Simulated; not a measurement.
# CrCl3 monolayer in a perpendicular field

Wanted: the out-of-plane response of the CrCl3 monolayer. A positive field points along +c.

Calculated with an electronic-structure code; plane-wave DFT, PBE-D3(BJ), built-in PAW (set soft_1); PAW set soft_1.

**1. Set-up**

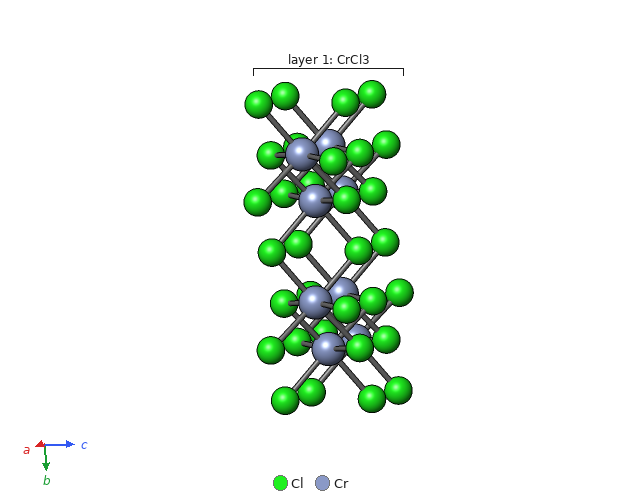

Start, viewed from the side, with the c axis across the page; chlorine green, chromium light blue. 2×2×1 cells are drawn. Some periodic images of atoms are drawn too.

The cell holds 8 atoms: 6 Cl and 2 Cr. Its edges and angles: a = 5.982 Å, b = 5.982 Å, c = 36.428 Å, α = 90.0°, β = 90.0°, γ = 120.0°. Vacuum lies along c.

**2. Relaxation**

The starting cell is a guess, so the in-plane lattice and the atoms are relaxed first, with the slab cut off from its images along the normal.

The input, input.yaml:

```yaml
crystal:
  lattice:
    - [5.98175, 0.0, 0.0]
    - [-2.990875, 5.1803474591, 0.0]
    - [0.0, 0.0, 36.427678001]
  atoms:
    - { symbol: Cl, position: [0.64, 0.0, 0.4625603641] }
    - { symbol: Cl, position: [0.0, 0.64, 0.4625603641] }
    - { symbol: Cl, position: [0.36, 0.36, 0.4625603641] }
    - { symbol: Cr, position: [0.3333333333, 0.6666666667, 0.5], spin: 3.0 }
    - { symbol: Cr, position: [0.6666666667, 0.3333333333, 0.5], spin: 3.0 }
    - { symbol: Cl, position: [0.36, 0.0, 0.5374396359] }
    - { symbol: Cl, position: [0.0, 0.36, 0.5374396359] }
    - { symbol: Cl, position: [0.64, 0.64, 0.5374396359] }
  periodic: [true, true, false]
magnetization:
  spin_polarized: true
kpoints:
  mp_grid: { grid: [6, 6, 1] }
hamiltonian:
  xc: pbe
  dispersion: d3bj
  pseudopotentials: { kind: paw, paw: { folder: soft_1 } }
scf:
  occupations: { method: fermi_dirac, width: 0.05 }
  convergence: { dr2_threshold: 1.0e-09 }
relax:
  f_tol: 0.004
  max_steps: 90
  cell: {}
output:
  write_potential: true
  write_density: true
  volumetric_format: npy
```

On the command line:

```console
dft run input.yaml --threads 4 --pin off --max-ram 6144MiB --backend cpu --events-out ev --progress --plain --runs-dir out
```

Numbers of over 12 decimals in the logs are rounded to 6 here.

Log:

```text
Warning: relax.cell: scf.convergence.dr2_threshold = 1e-9 eV is looser than the 4.93846099416e-10 eV advised for a relaxation that steers and ends on the stress (1e-10 eV for each atom of the cell: 8, times the square of relax.cell.stress_2d_tol = 0.05 N/m over 12.7 Å (the atoms' height at the walk's start and 5 Å past either face), 3.928e-2 GPa, over a crystal's default 0.05). What an SCF threshold leaves in a stress goes as its square root, and in the free energy as the threshold itself, and one threshold admits the most on a small cell: [figures from the program's tests cut] Set scf.convergence.dr2_threshold to 4.93846099416e-10 eV or tighter. [rest of the remark cut]
Engine: dft, aarch64-unknown-linux-gnu
Pseudopotentials: kind: paw
Pseudopotential: Cl, paw, valence charge 7, recommended cutoff 420 eV (normal), soft_1/Cl.paw
Pseudopotential: Cr, paw, valence charge 14, recommended cutoff 420 eV (normal), soft_1/Cr.paw
Functional definition: PBE
  parameter kappa = 0.804
  parameter beta = 0.066725
  exchange = pbe_x(kappa = kappa, mu = beta*pi^2/3)
  correlation = pbe_c(beta = beta)
Crystal: 8 atoms, lattice volume = 1128.804 Å³
Basis set: ecut = 420 eV, 21901 PW (Γ), exchange–correlation on 80×80×500 points (8 copies of the dense FFT grid, shifted against one another)
Bands: 46, of which v1, the nominal top of the filled ones, is band 35 counted from 1 (34 counted from 0)
Symmetry: 12 space group operations
Space group: P-31m (ITA 162), of the structure as read, at distance tolerance 1.0e-4 Å
Magnetic group: BNS 162.73 (UNI 1303), of the structure as read, at distance tolerance 1.0e-4 Å
k-points: 7 of 36
Non-local potential: Cl, projectors of the file, l = 0: 2, l = 1: 2, l = 2: 1
Non-local potential: Cr, projectors of the file, l = 0: 3, l = 1: 2, l = 2: 3, l = 3: 1
PAW form: soft (Blöchl's): semilocal exchange-correlation on the pseudo side does not see the compensation charge
PAW one-centre angular grid: Cl, 110 points (default); XC on 64 Gauss nodes
PAW one-centre angular grid: Cr, 590 points (default); XC on 64 Gauss nodes
Initial density: superposition of atomic densities (neutral atoms: chi_scale 0, normalization atom)
Starting moments: Σ|m| = 6 μB on 2 of 8 sites
Initial wavefunctions: pseudopotential atomic-orbital guess
Functional: x = pbe(κ = 0.804, μ = 0.219515), c = pbe(β = 0.066725)
SCF iter   1: F=—  HF=-13244.643715 eV  |F-HF|=—  |Δ(HF+E_count)|=         —  Δρ=1.88e-2 (↑1.88e-2 ↓1.73e-2)  dr2=1.59e1  dr2_m=3.82e-1  M=6.000 μB ∫|m|=6.262 μB  β_m=0.30  ethr=3.10e-3  ⟨swp⟩=19.6  Hψ=4815  notcnv=0
Mixer restart at iter 1: flushing history
preconditioner: auto → Resta (q_TF=auto, 1.716 Å⁻¹)  ε∞=1.6  [insulator: Δε(μ)=1.507 eV  Ē_g=10.149 eV  σ=0.050 eV  W_gap=1.00  n_scr=108 (ndim 8)  ℏωp=8.1 eV  f_vac=0.816  D(μ)=0.00/eV (n_scr^D=0)  ε∞_Penn≈1.6  vacuum switching on, ρ_ref=7.5e-3 e/Å³]
spin=Collinear: Resta preconditioning applied to the charge; magnetization (m = ρ↑ − ρ↓) channel mixes plain (no charge-response kernel on spin).
SCF iter   2: F=—  HF=-13243.235688 eV  |F-HF|=—  |Δ(HF+E_count)|=    1.41e0  Δρ=1.01e-2 (↑1.01e-2 ↓6.70e-3)  dr2=5.79e-1  dr2_m=5.24e-1  M=6.000 μB ∫|m|=6.415 μB  β_m=0.31  ethr=3.10e-3  ⟨swp⟩=5.4  Hψ=1695  notcnv=0  defer=27
SCF iter   3: F=—  HF=-13243.098810 eV  |F-HF|=—  |Δ(HF+E_count)|=   1.37e-1  Δρ=6.91e-3 (↑6.91e-3 ↓4.95e-3)  dr2=2.17e-1  dr2_m=2.67e-1  M=6.000 μB ∫|m|=6.435 μB  β_m=0.63  ethr=8.27e-4  ⟨swp⟩=3.6  Hψ=1194  notcnv=0  defer=28
SCF iter   4: F=—  HF=-13243.128930 eV  |F-HF|=—  |Δ(HF+E_count)|=         —  Δρ=3.28e-3 (↑3.28e-3 ↓2.42e-3)  dr2=1.11e-1  dr2_m=6.26e-2  M=6.000 μB ∫|m|=6.554 μB  β_m=0.63  ethr=3.10e-4  ⟨swp⟩=3.6  Hψ=1340  notcnv=0  defer=28
SCF iter   5: F=—  HF=-13243.101881 eV  |F-HF|=—  |Δ(HF+E_count)|=   2.70e-2  Δρ=1.44e-3 (↑1.44e-3 ↓8.87e-4)  dr2=2.02e-2  dr2_m=1.03e-2  M=6.000 μB ∫|m|=6.562 μB  β_m=0.68  ethr=1.59e-4  ⟨swp⟩=3.6  Hψ=1381  notcnv=0  defer=28
SCF iter   6: F=—  HF=-13243.096069 eV  |F-HF|=—  |Δ(HF+E_count)|=   5.81e-3  Δρ=2.87e-4 (↑2.87e-4 ↓1.75e-4)  dr2=7.99e-4  dr2_m=4.15e-4  M=6.000 μB ∫|m|=6.565 μB  β_m=0.83  ethr=2.88e-5  ⟨swp⟩=3.1  Hψ=1302  notcnv=0  defer=28
SCF iter   7: F=—  HF=-13243.095939 eV  |F-HF|=—  |Δ(HF+E_count)|=   1.31e-4  Δρ=3.87e-5 (↑3.87e-5 ↓3.80e-5)  dr2=5.35e-5  dr2_m=8.10e-6  M=6.000 μB ∫|m|=6.564 μB  β_m=0.89  ethr=1.14e-6  ⟨swp⟩=3.4  Hψ=1576  notcnv=0  defer=28
SCF iter   8: F=—  HF=-13243.095933 eV  |F-HF|=—  |Δ(HF+E_count)|=   5.75e-6  Δρ=1.68e-5 (↑1.68e-5 ↓1.32e-5)  dr2=1.08e-5  dr2_m=9.49e-7  M=6.000 μB ∫|m|=6.564 μB  β_m=0.75  ethr=7.65e-8  ⟨swp⟩=3.3  Hψ=1352  notcnv=0  defer=28
SCF iter   9: F=—  HF=-13243.095930 eV  |F-HF|=—  |Δ(HF+E_count)|=   2.68e-6  Δρ=4.86e-6 (↑4.86e-6 ↓1.81e-6)  dr2=4.01e-7  dr2_m=8.82e-8  M=6.000 μB ∫|m|=6.564 μB  β_m=0.87  ethr=1.55e-8  ⟨swp⟩=2.8  Hψ=1255  notcnv=0  defer=28
SCF iter  10: F=—  HF=-13243.095930 eV  |F-HF|=—  |Δ(HF+E_count)|=   3.75e-8  Δρ=6.53e-7 (↑6.53e-7 ↓5.78e-7)  dr2=7.04e-9  dr2_m=2.66e-9  M=6.000 μB ∫|m|=6.564 μB  β_m=0.87  ethr=5.73e-10  ⟨swp⟩=3.4  Hψ=1393  notcnv=0  defer=28
SCF iter  11: F=—  HF=-13243.095930 eV  |F-HF|=—  |Δ(HF+E_count)|=   2.77e-9  Δρ=2.07e-7 (↑2.07e-7 ↓1.88e-7)  dr2=1.37e-9  dr2_m=9.67e-11  M=6.000 μB ∫|m|=6.563 μB  β_m=0.77  ethr=1.01e-11  ⟨swp⟩=3.4  Hψ=1534  notcnv=0  defer=28
SCF iter  12: F=-13243.095930 eV  HF=-13243.095930 eV  |F-HF|=9.09e-12  |Δ(HF+E_count)|=   1.04e-9  Δρ=6.65e-8 (↑6.65e-8 ↓5.50e-8)  dr2=1.73e-10  dr2_m=8.53e-12  M=6.000 μB ∫|m|=6.563 μB  ethr=1.43e-12  ⟨swp⟩=9.2  Hψ=3929  notcnv=0
SCF 1 converged in 12 iterations: F = -13243.095930 eV  dr2 = 1.73e-10
  greatest PAW one-centre occupation: 1.000 electrons in one spin orbital (limit 2), on the Cr atom at site 4 (counted from 0), in its partial waves of l = 0
relax step   1: F+E_penalty+E_count = -13243.09593024 eV  Δ(F+E_penalty+E_count) = +0.000e0 eV  max|allowed force component| = 1.553e-1 eV/Å  Δτ_max = 0.0000 Å  P = -0.237 N/m  Ω = 1128.804 Å³  fix = [c, alpha, beta]  reactions: c -0.000 N/m  (12 SCF iters, accepted)
Crystal: 8 atoms, lattice volume = 1127.622 Å³
Initial density: handed on by an earlier stage of this run
Starting moments: Σ|m| = 6 μB on 2 of 8 sites; this step starts from the density that it was given
Initial wavefunctions: those handed on with the density
iter 1 solved again at ethr=9.30e-6 eV; its pass at ethr=3.10e-3 eV (dr2=6.51e-3 eV) is discarded
[...]
relax step   4: F+E_penalty+E_count = -13243.11441529 eV  Δ(F+E_penalty+E_count) = -2.388e-4 eV  max|allowed force component| = 2.714e-3 eV/Å  Δτ_max = 0.0006 Å  P = -0.029 N/m  Ω = 1122.924 Å³  energy of the carried Pulay correction = +1.103e-4 eV  fix = [c, alpha, beta]  reactions: c -0.000 N/m  (8 SCF iters, accepted)
Initial wavefunctions: pseudopotential atomic-orbital guess (no wavefunctions were taken with the density)
iter 1 solved again at ethr=7.06e-7 eV; its pass at ethr=3.10e-3 eV (dr2=4.94e-4 eV) is discarded
SCF iter   1: F=—  HF=-13243.114349 eV  |F-HF|=—  |Δ(HF+E_count)|=         —  Δρ=1.83e-6 (↑1.26e-6 ↓1.83e-6)  dr2=1.53e-7  dr2_m=3.86e-9  M=6.000 μB ∫|m|=6.549 μB  β_m=0.65  ethr=7.06e-7  ⟨swp⟩=5.3  Hψ=7378  notcnv=0
eigensolver tolerance schedule: the retry pair's looser diagonalisation over-reported the residual by 3232.35 of it (diagonalisation noise at 2.79 of the residual, at the tolerance the schedule requests for it); recorded, not acted on — ethr = c·dr2/N_el stays at c = 1.0e-1
preconditioner: auto → Resta (q_TF=auto, 1.718 Å⁻¹)  ε∞=1.7  [insulator: Δε(μ)=1.858 eV  Ē_g=9.482 eV  σ=0.050 eV  W_gap=1.00  n_scr=108 (ndim 8)  ℏωp=8.1 eV  f_vac=0.822  D(μ)=0.00/eV (n_scr^D=0)  ε∞_Penn≈1.7  vacuum switching on, ρ_ref=6.5e-3 e/Å³]
spin=Collinear: Resta preconditioning applied to the charge; magnetization (m = ρ↑ − ρ↓) channel mixes plain (no charge-response kernel on spin).
SCF iter   2: F=—  HF=-13243.114312 eV  |F-HF|=—  |Δ(HF+E_count)|=   3.65e-5  Δρ=1.60e-6 (↑1.60e-6 ↓1.52e-6)  dr2=1.86e-7  dr2_m=2.98e-9  M=6.000 μB ∫|m|=6.549 μB  β_m=0.30  ethr=2.18e-10  ⟨swp⟩=5.0  Hψ=2009  notcnv=0
SCF iter   3: F=—  HF=-13243.114312 eV  |F-HF|=—  |Δ(HF+E_count)|=   1.60e-8  Δρ=8.33e-7 (↑5.75e-7 ↓8.33e-7)  dr2=2.38e-8  dr2_m=7.42e-10  M=6.000 μB ∫|m|=6.549 μB  β_m=0.65  ethr=2.18e-10  ⟨swp⟩=2.4  Hψ=932  notcnv=0
SCF iter   4: F=—  HF=-13243.114312 eV  |F-HF|=—  |Δ(HF+E_count)|=   5.26e-9  Δρ=3.56e-7 (↑3.56e-7 ↓2.10e-7)  dr2=2.01e-9  dr2_m=2.56e-10  M=6.000 μB ∫|m|=6.549 μB  β_m=0.62  ethr=3.39e-11  ⟨swp⟩=3.3  Hψ=1337  notcnv=0
SCF iter   5: F=—  HF=-13243.114312 eV  |F-HF|=—  |Δ(HF+E_count)|=   6.92e-9  Δρ=2.19e-7 (↑1.45e-7 ↓2.19e-7)  dr2=1.55e-9  dr2_m=4.58e-11  M=6.000 μB ∫|m|=6.549 μB  β_m=0.69  ethr=2.87e-12  ⟨swp⟩=3.7  Hψ=1573  notcnv=0
SCF iter   6: F=—  HF=-13243.114312 eV  |F-HF|=—  |Δ(HF+E_count)|=  6.04e-10  Δρ=1.04e-7 (↑6.33e-8 ↓1.04e-7)  dr2=2.11e-10  dr2_m=1.42e-11  M=6.000 μB ∫|m|=6.549 μB  β_m=0.85  ethr=2.21e-12  ⟨swp⟩=2.6  Hψ=1064  notcnv=0
SCF iter   7: F=-13243.114312 eV  HF=-13243.114312 eV  |F-HF|=7.00e-10  |Δ(HF+E_count)|=  8.33e-10  Δρ=8.90e-8 (↑8.90e-8 ↓8.38e-8)  dr2=8.01e-10  dr2_m=2.52e-12  M=6.000 μB ∫|m|=6.549 μB  ethr=1.00e-12  ⟨swp⟩=15.2  Hψ=5036  notcnv=0
SCF 5 converged in 7 iterations: F = -13243.114312 eV  dr2 = 8.01e-10
relax step   5: F+E_penalty+E_count = -13243.11431241 eV  Δ(F+E_penalty+E_count) = +1.029e-4 eV  max|allowed force component| = 2.698e-3 eV/Å  Δτ_max = 0.0000 Å  P = -0.029 N/m  Ω = 1122.924 Å³  fix = [c, alpha, beta]  reactions: c -0.000 N/m  stress off target by 2.94e-2 N/m on what of the cell is left free  SCF on the basis re-selected at this cell (its energy is not comparable with the rows above)  (7 SCF iters)
basis re-selected at this cell: Δ(F+E_penalty+E_count) = +1.029e-4 eV, ΔP = +0.000 N/m vs the last step (what re-selecting the basis moved, of the pressure what is left beyond the Pulay correction that the steps carried, after the strain that the cell walked since its last selection, with what the two solves' SCF thresholds leave and, on support functions, any second-order correction that the steps lacked; it is no m [...]
WARN: The output density's exchange-correlation potential varies sharply where the density is thin. Do not read a vacuum level from v_tot or v_xc, or from such a field of the output density. On a cell that repeats whose density bears no net charge and no dipole along the vacuum's axis use v_es (v_loc + v_h of the components); under efield.dipole_correction with no amplitude use v_es + v_field, which holds any externa [...]
SCF converged after 7 iterations
Magnetization: 6.0000 μB (38.0000 up, 32.0000 down)
Absolute magnetization: 6.5496 μB (∫|ρ↑−ρ↓|, with the PAW one-centre terms)
Spin contamination: 0.0729 ħ² per cell (⟨S²⟩ above its minimum at these occupations)
Per-site moments (μB) at R_I (Å): [(-0.00698926, 0.967871), (-0.00698926, 0.967871), (-0.00698926, 0.967871), (2.643871, 0.967871), (2.643871, 0.967871), (-0.00698926, 0.967871), (-0.00698926, 0.967871), (-0.00698926, 0.967871)]
Free energy (F): -13243.114312 eV
Harris-Foulkes:  -13243.114312 eV  (|F-HF|=7.00e-10)
Internal energy: -13243.114312 eV  (E = F + TS)
E sigma→0 (E₀):  -13243.114312 eV
Entropy (-TS):   -0.000000 eV (-0.000 meV/atom)
Fermi energy:    -5.744493 eV
--- Per-component energies (eV) ---
  E_band       = -1544.272344
  E_kinetic    = 1512.620134
  E_local      = -117621.265181  (includes V_loc(G=0)·N_el)
  E_nonlocal   = 280.677719
  E_hartree    = 57917.563332
  E_xc         = -872.526184
  E_vxc        = -988.308959  (∫ρ·V_xc dr)
  E_paw        = -6397.092076  (= ΣΔE_a)
  E_vpaw       = -563.121279  (= ΣTr[D̂ρ^β])
  E_aug_tail   = 0.002439  (compensation charges beyond the density's cutoff)
  E_ewald      = 51938.402245
  E_disp       = -1.496740  (pairwise vdW)
  E_smearing   = -0.000000  (= −TS)
  E_closure    = 0.000000  (closes the sum)
  Σ components = -13243.114312   (vs F -13243.114312, Δ=0.00e0)
--- Forces (eV/Å), atoms counted from 1 ---
  atom   1  Cl    -0.00014156    -0.00000000     0.00269809
  atom   2  Cl     0.00007078    -0.00012259     0.00269809
  atom   3  Cl     0.00007078     0.00012259     0.00269809
  atom   4  Cr    -0.00000000    -0.00000000     0.00000000
  atom   5  Cr     0.00000000     0.00000000     0.00000000
  atom   6  Cl     0.00014156    -0.00000000    -0.00269809
  atom   7  Cl    -0.00007078     0.00012259    -0.00269809
  atom   8  Cl    -0.00007078    -0.00012259    -0.00269809
  max |Σ_I F_I| component: 1.73e-18 eV/Å
--- 2D stress c σ (N/m, compression-positive) ---
       -0.029401       0.000000       0.000000
        0.000000      -0.029401       0.000000
        0.000000       0.000000      -0.000000
  P = ½ c Tr σ = -0.0294 N/m
--- Band table (eV; the first three rows and the last of 14) ---
  k-point 0 ↑: bands = [... 31 lower, -7.9418, -7.4093, -7.1101, -7.1101, -7.0098, -6.8244, -6.8244, -4.7513, ... 7 higher]
  k-point 1 ↑: bands = [... 31 lower, -8.0323, -7.3627, -7.1133, -7.0705, -6.9256, -6.8250, -6.7739, -4.7547, ... 7 higher]
  k-point 2 ↑: bands = [... 31 lower, -8.0590, -7.3963, -7.1246, -7.0849, -6.8698, -6.8048, -6.6778, -4.7514, ... 7 higher]
  k-point 6 ↓: bands = [... 31 lower, -8.0937, -4.5208, -4.5208, -4.2870, -4.1629, -3.8961, -3.8961, -3.4197, ... 7 higher]
  ° read free of the cell's end (the report's vacuum.weakly_bound_levels)
--- Relaxed structure (4 steps of the walk, 4 accepted, 1 SCFs on fresh bases) ---
  F+E_penalty+E_count = -13243.11431241 eV   max|allowed force component| = 2.698e-3 eV/Å   (the final SCF, on the basis selected at the relaxed cell)
  cell:  # Å, volume = 1122.9242 Å³
    - [5.966150, 0, 0]
    - [-2.983075, 5.166837, 0]
    - [0, 0, 36.427678001]
  atoms:
    - { symbol: Cl, position: [0.645284, 2.1321561380611037e-19, 0.463295] }
    - { symbol: Cl, position: [0, 0.645284, 0.463295] }
    - { symbol: Cl, position: [0.354716, 0.354716, 0.463295] }
    - { symbol: Cr, position: [0.333333, 0.666667, 0.5] }
    - { symbol: Cr, position: [0.666667, 0.333333, 0.5] }
    - { symbol: Cl, position: [0.354716, 2.1321561380611135e-19, 0.536705] }
    - { symbol: Cl, position: [2.7755575615628914e-17, 0.354716, 0.536705] }
    - { symbol: Cl, position: [0.645284, 0.645284, 0.536705] }
```

The job ended after 91 s (4 threads of Arm Neoverse V1, shared host; peak memory 2 GiB).

Step by step:

| step | energy less that of the first step (eV) | largest force component (eV/Å) | volume (Å³) |
| --- | --- | --- | --- |
| 1 | 0.0000 | 0.1553 | 1128.80 |
| 2 | -0.0155 | 0.0452 | 1127.62 |
| 3 | -0.0182 | 0.0080 | 1125.02 |
| 4 | -0.0185 | 0.0027 | 1122.92 |
| 5* | -0.0184 | 0.0027 | 1122.92 |

Relaxation steps marked * repeat the geometry before them on a plane-wave basis chosen anew for their cell, so energy and pressure can jump there.

Forces are held to the 12 operations that the run works with; a distortion that breaks them can't arise in this run.

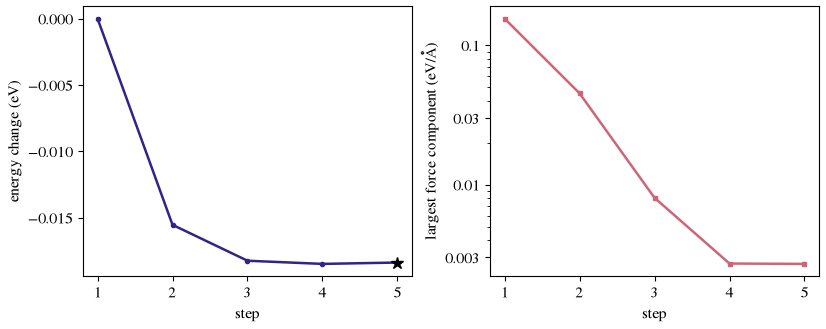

Energy and largest force along the relaxation. Stars mark steps on a basis chosen anew.

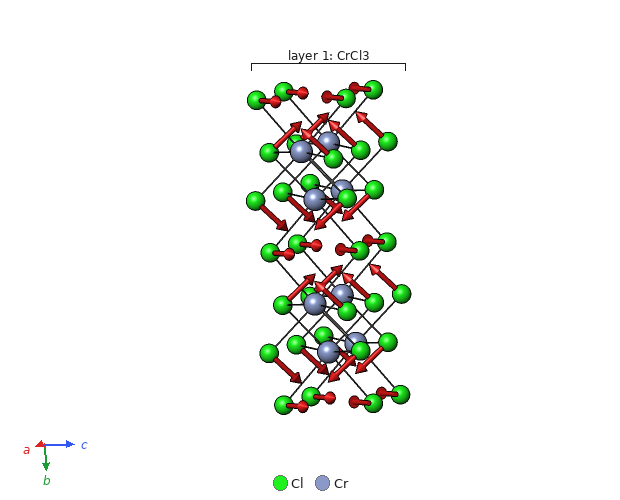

Displacements in the relaxation, exaggerated, measured against the changing cell; the longest in the cell stands for 0.04 Å. 2×2×1 cells are drawn. Some periodic images of atoms are drawn too.

| cell as run | before | after | change |
| --- | --- | --- | --- |
| a (Å) | 5.982 | 5.966 | -0.3 % |
| b (Å) | 5.982 | 5.966 | -0.3 % |

The atoms that moved most (Å, along periodic axes as changes of fractional coordinates times the final cell, across vacuum about the mean position):

| atom | dx | dy | dz | length |
| --- | --- | --- | --- | --- |
| Cl8 | 0.016 | 0.027 | -0.027 | 0.041 |
| Cl6 | -0.032 | 0.000 | -0.027 | 0.041 |
| Cl7 | 0.016 | -0.027 | -0.027 | 0.041 |
| Cl2 | -0.016 | 0.027 | 0.027 | 0.041 |
| Cl1 | 0.032 | 0.000 | 0.027 | 0.041 |
| Cl3 | -0.016 | -0.027 | 0.027 | 0.041 |

Numbers from this step:

| Property | Result |
| --- | --- |
| total moment | 6.000 μB |
| site moments | -0.006989, -0.006989, -0.006989, 2.644, 2.644, -0.006989, -0.006989, -0.006989 μB |
| gap on the k-mesh | 1.858 eV |

Site moment by atom:

| atom | site moment (μB) |
| --- | --- |
| Cl1 | -0.01 |
| Cl2 | -0.01 |
| Cl3 | -0.01 |
| Cr4 | 2.64 |
| Cr5 | 2.64 |
| Cl6 | -0.01 |
| Cl7 | -0.01 |
| Cl8 | -0.01 |

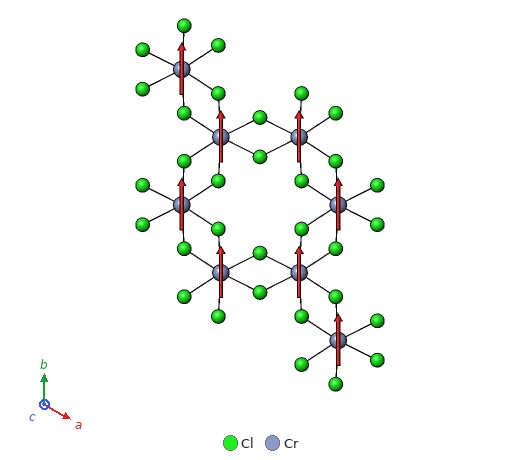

Site moment as arrows, the longest 2.64 μB. Up and down stand for the sign. Arrows give size and sign along the axis of quantisation, drawn up and down the page. 2×2×1 cells are drawn. Some periodic images of atoms are drawn too.

The lattice constant a goes from 5.982 to 5.966 Å.

[end of part 1 of 3]

[Logs are printed without paths, hosts, clocks, repeated set-up lines and the standing remarks that a program may print on its own settings, such as how far it seeks lower states.]

[Hosts, paths, dates, database ids (printed as entryN), source tags and the programs' standing remarks are cut or masked in the printed files.]

[Maps of the electrostatic potential energy from the program leave out the sawtooth potential of an applied field or a dipole correction, so their vacuum need not be flat; planar profiles and work functions include it.]
